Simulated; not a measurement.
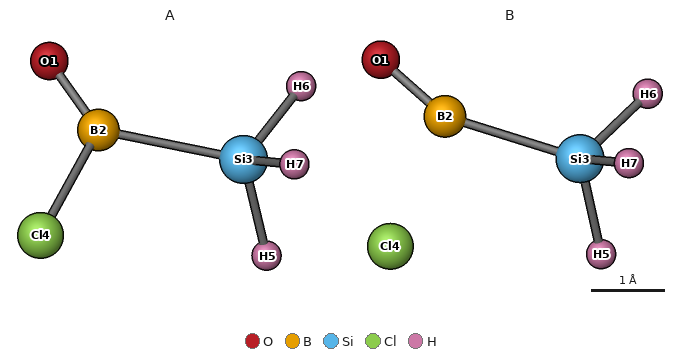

Two geometries of BSiH$_{3}$OCl (charge −1), drawn at one scale. One is the start of a relaxation, the other its converged end. Style: ball-and-stick. Shown at a tilt.

Computed with an electronic-structure code, RKS PBE0-D4/def2-TZVPD. Set-up: force threshold 0.005 eV/Å; at most 200 steps.

Which geometry has the lower energy?

Answer. Structure A is the relaxed one. B2 moves most after the best rigid fit: 0.24 Å. By element the largest moves are B 0.24 Å, Cl 0.21 Å, H 0.14 Å, O 0.12 Å, Si 0.05 Å. Some distances before and after: B2–Cl4 2.298 → 1.966 Å, B2–Si3 1.940 → 2.035 Å, Si3–Cl4 3.121 → 3.205 Å, O1–B2 1.214 → 1.252 Å. Among the angles between lasting bonds that change: O1–B2–Si3 152.0° → 130.7°, H5–Si3–H6 101.3° → 104.6°, B2–Si3–H5 116.9° → 114.0°. Over 10 accepted moves (11 points after the start) the energy falls by 22.9 kJ/mol. Largest force component: 1.2 eV/Å at the start, 0.0016 eV/Å at the end. The line search rejected the trial step at point 9 of the run, counted from 0.

The PBE0-D4/def2-TZVPD relaxation behind this (7 atoms in its input) took 63 s on 2 threads of Intel Xeon Platinum 8259CL. Launch command: `dft run in.yaml --threads 2 --pin off --events-out ev --progress --plain --max-ram 4352MiB`. The host was shared, so the time is rough. The program was a development build.
